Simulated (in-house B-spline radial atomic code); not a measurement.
# Nb³⁺: excited configurations

Wanted: excitation energies of Nb³⁺ as differences of total energies (ΔSCF).

Method: Dirac-Hartree-Fock, average of configuration, Fermi nucleus, basis-set limit. Code: in-house B-spline radial atomic code version 1.

## Step 1: The atom as given

```
element       : niobium (Z = 41)
charge        : +3
electrons     : 38
configuration : [Kr] 4d2
Hamiltonian   : Dirac-Coulomb
nucleus       : Fermi, rms radius 4.324 fm
```

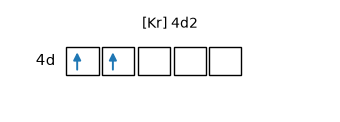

Occupation of the outer shells (arrows by Hund's rule).

The boxes draw the filling by Hund's rule, which heavy ions in jj coupling don't follow; these runs average over all states of the configuration.

Input settings:

```ini
Z = 41
electrons = 38.0
configuration = [Kr] 4d2
hamiltonian = dirac
method = hf
spin_polarised = False
nucleus = fermi
rms_radius = 4.324
mass_number = 93
atomic_mass = 92.90637317
speed_of_light = 137.035999084
```

The reference is known from an earlier run: -3816.632055 hartree in all. Up to eight levels, counted from the top:

```tsv
orbital	occupation	energy (eV)	<r> (bohr)
3p3/2	4	-415.44	0.4464
3d3/2	4	-257.28	0.4296
3d5/2	6	-254.29	0.4330
4s1/2	2	-103.44	1.155
4p1/2	2	-75.128	1.260
4p3/2	4	-72.811	1.286
4d3/2	0.8	-36.477	1.708
4d5/2	1.2	-36.280	1.719
```

## Step 2: Run with [Ar] 3d9 4s2 4p6 4d1 6s1 6f1

The settings differ from step 1 so:

```diff
@@ -2,3 +2,3 @@
 electrons = 38.0
-configuration = [Kr] 4d2
+configuration = [Ar] 3d9 4s2 4p6 4d1 6s1 6f1
 hamiltonian = dirac
```

The program writes no log. Results of the run, from its result record (rounded, main fields):

```text
{
  "status": "converged",
  "scf [iteration, energy, orbital gradient]": [
    [1, -3799.44568535, 0.527],
    [2, -3805.91594868, 0.203],
    [3, -3806.67046448, 0.0573],
    [4, -3806.74327896, 0.0228],
    [5, -3806.7512895, 0.00765],
    [6, -3806.75236061, 0.000326],
    [7, -3806.7523647, 6.58e-05],
    [8, -3806.7523648, 3.24e-06],
    [9, -3806.7523648, 1.73e-07]
  ],
  "energy [hartree]": {"total": -3806.7523648, "kinetic": 3942.26684933, "nuclear": -9103.55317397, "coulomb": 1467.28574374, "exact_exchange": -112.751783899},
  "breit [hartree]": {"gaunt": 2.47739, "retardation": -0.2445607, "frequency_dependence": -0.01490853},
  "qed [hartree]": {"self_energy": 1.664937, "uehling": -0.1872043, "wichmann_kroll": 0.00269841},
  "recoil [hartree]": 0.01596896,
  "total_with_corrections [hartree]": -3803.03804314,
  "orbitals [hartree, bohr; first row names the columns]": [
    ["name", "occ", "eps", "<r>"],
    ["1s1/2", 2.0, -704.92948, 0.036084],
    ["2s1/2", 2.0, -103.94776, 0.1573],
    ["2p1/2", 2.0, -95.307438, 0.13461],
    ["2p3/2", 4.0, -91.76434, 0.13903],
    ["3s1/2", 2.0, -20.730281, 0.43643],
    ["3p1/2", 2.0, -17.406553, 0.43188],
    ["3p3/2", 4.0, -16.797571, 0.44149],
    ["3d3/2", 3.6, -11.084196, 0.42082],
    ["3d5/2", 5.4, -10.971289, 0.42401],
    ["4s1/2", 2.0, -4.7675036, 1.1025],
    ["4p1/2", 2.0, -3.6598947, 1.1845],
    ["4p3/2", 4.0, -3.5619561, 1.2068],
    ["4d3/2", 0.4, -2.1202305, 1.4667],
    ["4d5/2", 0.6, -2.1093436, 1.475],
    ["6s1/2", 1.0, -0.70586526, 4.714],
    ["6f5/2", 0.42857, -0.25746454, 10.081],
    ["6f7/2", 0.57143, -0.25750329, 10.08]
  ],
  "sum_r [bohr^k]": {"-1": 222.039, "1": 34.18642, "2": 159.8982},
  "energy_minus_base [hartree]": 9.87969041,
  "energy_minus_base_with_corrections [hartree]": 9.87998883
}
```

Wall time 1.9 s (1 thread, shared host).

energy_minus_base is the energy less that of the reference run.

## Step 3: Run with [Ar] 3d9 4s2 4p5 4d2 5p1 6g1

The settings differ from step 2 so:

```diff
@@ -2,3 +2,3 @@
 electrons = 38.0
-configuration = [Ar] 3d9 4s2 4p6 4d1 6s1 6f1
+configuration = [Ar] 3d9 4s2 4p5 4d2 5p1 6g1
 hamiltonian = dirac
```

From the record:

```text
{
  "status": "converged",
  "scf [iteration, energy, orbital gradient]": [
    [1, -3797.97653471, 0.528],
    [2, -3804.48261396, 0.232],
    [3, -3805.60714344, 0.0579],
    [4, -3805.70904467, 0.018],
    [5, -3805.71901618, 0.00809],
    [6, -3805.72049155, 0.000813],
    [7, -3805.72050967, 7.55e-05],
    [8, -3805.72050975, 5.98e-06],
    [9, -3805.72050975, 5.66e-07],
    [10, -3805.72050975, 5.87e-08]
  ],
  "energy [hartree]": {"total": -3805.72050975, "kinetic": 3941.14109823, "nuclear": -9101.9865886, "coulomb": 1467.08443675, "exact_exchange": -111.959456123},
  "breit [hartree]": {"gaunt": 2.475058, "retardation": -0.2442167, "frequency_dependence": -0.01487374},
  "qed [hartree]": {"self_energy": 1.664743, "uehling": -0.1871921, "wichmann_kroll": 0.002698228},
  "recoil [hartree]": 0.01596345,
  "total_with_corrections [hartree]": -3802.00832922,
  "orbitals [hartree, bohr; first row names the columns]": [
    ["name", "occ", "eps", "<r>"],
    ["1s1/2", 2.0, -704.95616, 0.036083],
    ["2s1/2", 2.0, -103.94412, 0.1573],
    ["2p1/2", 2.0, -95.306594, 0.13462],
    ["2p3/2", 4.0, -91.762947, 0.13903],
    ["3s1/2", 2.0, -20.719988, 0.43643],
    ["3p1/2", 2.0, -17.394596, 0.4324],
    ["3p3/2", 4.0, -16.785595, 0.44205],
    ["3d3/2", 3.6, -11.079933, 0.42045],
    ["3d5/2", 5.4, -10.967032, 0.42364],
    ["4s1/2", 2.0, -4.679316, 1.0994],
    ["4p1/2", 1.6667, -3.6321857, 1.1778],
    ["4p3/2", 3.3333, -3.5342125, 1.1997],
    ["4d3/2", 0.8, -2.0435874, 1.4648],
    ["4d5/2", 1.2, -2.0321788, 1.473],
    ["5p1/2", 0.33333, -1.1689583, 2.8645],
    ["5p3/2", 0.66667, -1.1523551, 2.9051],
    ["6g7/2", 0.44444, -0.22435345, 10.817],
    ["6g9/2", 0.55556, -0.22436033, 10.817]
  ],
  "sum_r [bohr^k]": {"-1": 222.0008, "1": 33.32806, "2": 161.054},
  "energy_minus_base [hartree]": 10.9115455,
  "energy_minus_base_with_corrections [hartree]": 10.9097028
}
```

It took 2.1 s on 1 thread, shared host.

## Step 4: The excitation energies

| net move | configuration | energy above the reference (eV) | with Breit, QED, recoil (eV) | largest <r> (bohr) |
| --- | --- | --- | --- | --- |
| 3d, 4d → 6f, 6s | [Ar] 3d9 4s2 4p6 4d1 6s1 6f1 | 268.84 | 268.85 | 10.1 |
| 3d, 4p → 5p, 6g | [Ar] 3d9 4s2 4p5 4d2 5p1 6g1 | 296.92 | 296.87 | 10.8 |

What this shows: The energies run from 268.84 eV (3d, 4d → 6f, 6s) to 296.92 eV (3d, 4p → 5p, 6g). 2 of them lie more than 2 % above the ionisation threshold that Koopmans' theorem gives (36.280 eV), where such states can decay by emitting an electron. Two partly filled shells share a symmetry and can mix in the average, which may lower the energy, for: 3d, 4d → 6f, 6s; 3d, 4p → 5p, 6g. These are averages over configurations, without correlation, not spectroscopic levels.
